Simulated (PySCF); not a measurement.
## Electronic structure of C₅H₉N₃Si in real space

```xyz
18

C    -2.8141   -0.6076   -0.4318
C    -2.0287    0.5849    0.0216
C    -2.8133    1.5851    0.6843
N    -3.4496    2.3759    1.2148
N    -0.7963    0.7974   -0.1111
Si    0.5640   -0.0070   -0.7689
C     1.7029   -0.2042    0.7551
C     3.0343   -0.6601    0.2938
N     4.0482    0.0352    0.0387
H    -3.2743   -1.0929    0.4288
H    -3.6161   -0.2871   -1.0961
H    -2.1660   -1.3088   -0.9490
H     0.3965   -1.3217   -1.4055
H     1.0887    0.9741   -1.7129
H     1.2726   -0.9253    1.4490
H     1.7788    0.7620    1.2553
H     3.1390   -1.7292    0.1255
H     3.9246    1.0358    0.1967
```

Geometry: GFN2-xTB.

The calculation used PBE0/pcSseg-1, SCF density, gas phase, non-relativistic in PySCF 2.14.0.

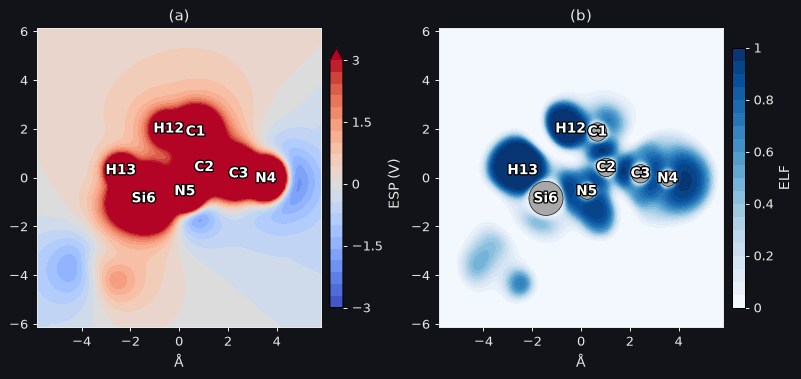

Figure 1. (a) electrostatic potential; (b) ELF on the plane of atoms C1, C2 and N5. Grey discs cover the atomic cores in the ELF map.

Question: Read the bonding off the picture.

Answer:
- The section cuts through C, N, Si and H sites.
- C–N (1.15 Å): the ELF peaks at about 0.85 between the atoms; a short, multiple covalent bond.
- C–C (1.43 Å): the ELF peaks at about 0.95 between the atoms (a covalent bond).
- Si–N (1.71 Å): the ELF peaks at about 0.90 between the atoms; a shared but strongly polarised pair.
- C–N (1.26 Å): the ELF peaks at about 0.90 between the atoms: a short, multiple covalent bond.
- C–C (1.50 Å): the ELF peaks at about 0.95 between the atoms, as expected for a covalent bond.
- The ELF also peaks beside N5 and N4, away from the bonds: lone-pair regions.
- In this plane, outside the dense part of the molecule, the potential is most negative (−1.9 V) near N4.

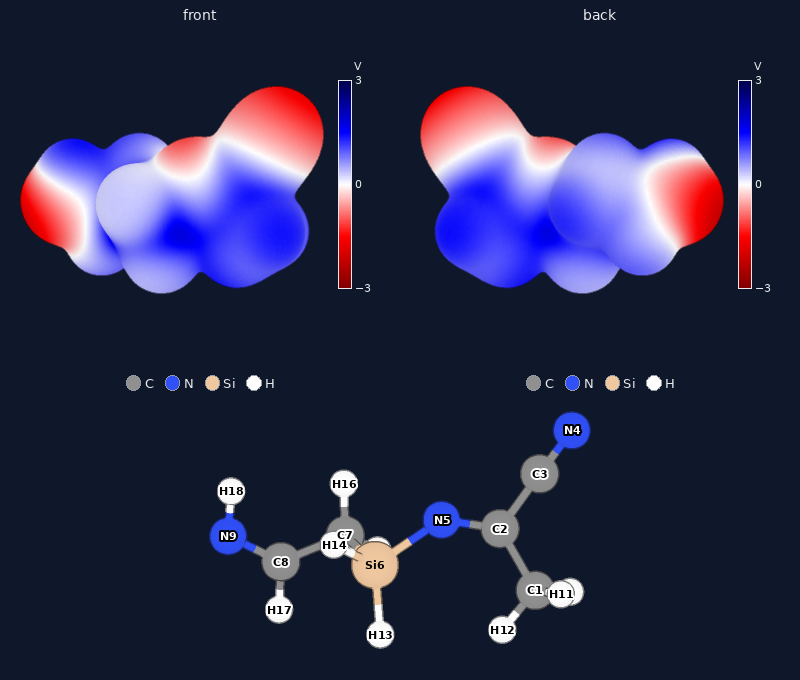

Figure 2. The molecular electrostatic potential painted on the density surface at 0.002 e/bohr³, seen from the front and from behind; the colour scale runs from red (negative) to blue (positive). The bare structure is drawn below in the same view.

Question: Where is the surface potential most negative and most positive?

Answer: The most negative region (about −2.0 V) lies over N9, the most positive (about +1.7 V) over Si6. N9 is a likely acceptor of a hydrogen bond.

Question: What dipole moment does the calculation give?

Answer: Its dipole moment is 3.71 D.

The PBE0/pcSseg-1 NMR shielding run behind this (18 atoms in its input) took 42 s on one thread of Arm Neoverse V1, with a peak memory of 0.91 GiB. The host was shared, so the time is rough.
